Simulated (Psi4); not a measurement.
**Run report: SiH$_{3}$Cl, single-point calculation**

SiH$_{3}$Cl, set up with PBE/6-311++G(3df,3pd), UKS, dispersion D3(0) (Psi4 1.11).

The geometry comes from this level: GFN2-xTB.

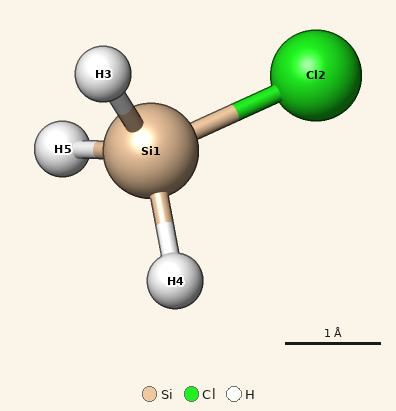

*The structure as given in the input (ball-and-stick view, seen at a tilt; atoms are numbered from 1 in the order of the input).*

Bond lengths as drawn: Cl–Si 2.01 Å and H–Si 1.46 Å.

Input (run.py):
```python
import psi4

psi4.set_memory(1600000000)
psi4.set_num_threads(1)
psi4.set_output_file('run.log', False)

with open('clh3si.xyz') as f:
    atoms = ''.join(f.readlines()[2:])
geom = psi4.geometry('0 1\n' + atoms + '')

psi4.set_options({
    'basis': '6-311++G(3df,3pd)',
    'reference': 'uks',
    'scf_type': 'mem_df',
    's_orthogonalization': 'lowdin',
})

E, wfn = psi4.energy('pbe-d3zero', molecule=geom, return_wfn=True)
print('E =', round(E, 9))
for k, v in sorted(psi4.core.scalar_variables().items()):
    print(f'{k:45s} {v:18.10f}')
```

File clh3si.xyz:
```
5
ClH3Si
Si     0.000290     0.001940    -0.129410
Cl     0.010690    -0.020840     1.880630
H      1.382330     0.011210    -0.594910
H     -0.700750     1.203700    -0.566480
H     -0.692550    -1.196020    -0.589840
```

Run on 1 thread of INTEL XEON PLATINUM @ 2.30GHz (Emerald Rapids), 24 GiB of memory available, shared host.

Run as:
```bash
python run.py
```

What the program printed:
```
-----------------------------------------------------------------------
                               Psi4 1.11 release

    h
    h
    h

    -----------------------------------------------------------------------

    Memory:     1.5 GiB
    Threads:    1
                ecpint, einsums, f̶o̶r̶t̶e̶, gauxc, gcp, g̶d̶m̶a̶, geometric, g̶p̶u̶_̶d̶f̶c̶c̶,
                i̶n̶t̶e̶g̶r̶a̶t̶o̶r̶x̶x̶, i̶p̶i̶, libefp, m̶d̶i̶, m̶p̶2̶d̶, m̶r̶c̶c̶, ooo,
                o̶p̶e̶n̶f̶e̶r̶m̶i̶o̶n̶p̶s̶i̶4̶, pcmsolver, p̶s̶i̶4̶f̶o̶c̶k̶c̶i̶, p̶s̶i̶x̶a̶s̶,
                p̶y̶e̶i̶n̶s̶u̶m̶s̶, r̶e̶s̶p̶, s̶i̶m̶i̶n̶t̶, s̶n̶s̶m̶p̶2̶,
                v̶2̶r̶d̶m̶_̶c̶a̶s̶s̶c̶f̶
```

Standard output:
```
Traceback (most recent call last):
  [frames left out]
```

Outcome:

```csv
quantity,value
outcome,refused by the program
```

Diagnosis:

Some settings of this run were drawn to be unusual or wrong (s_orthogonalization set to lowdin). The program refused the input.

Time and hardware: the Psi4 run behind this (5 atoms in its input) lasted 0.7 s of wall time on one thread of Intel Xeon Platinum 8581C (Emerald Rapids). The machine was shared, so the time is rough.
